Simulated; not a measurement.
```sh
dft run in.yaml --threads 2 --pin off --events-out ev --progress --plain --max-ram 4352MiB
```

```yaml
crystal:
  periodic: [false, false, false]
  atoms:
    - {symbol: C, position_ang: [-0.912201, -1.044991, -0.224867]}
    - {symbol: Si, position_ang: [-0.798709, -1.109685, -1.924564]}
    - {symbol: Mg, position_ang: [0.310063, 0.424752, 0.030109]}
    - {symbol: H, position_ang: [1.428012, 1.932623, 1.682656]}
    - {symbol: H, position_ang: [1.737873, 2.227275, 1.063286]}
basis:
  gaussian: {orbitals: def2-TZVPP}
hamiltonian: {xc: r2scan, dispersion: d4}
```

Work out the structure from the coordinates.

It has 5 atoms: 1 carbon, 2 hydrogen, 1 magnesium and 1 silicon (CH2MgSi). Judged by distances it falls into 2 fragments: CMgSi, H2. This geometry has Cs symmetry. All atoms lie on one plane.

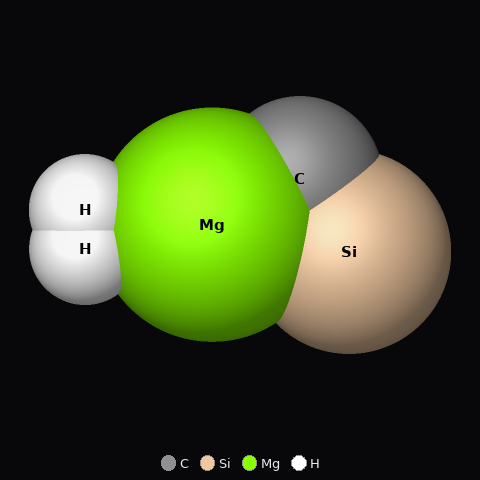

The r2SCAN-D4/def2-TZVPP run behind this (5 atoms in its input) took 2.8 s of wall time on 2 threads of Arm Neoverse V2. The host was shared with other jobs. The program was a development build.
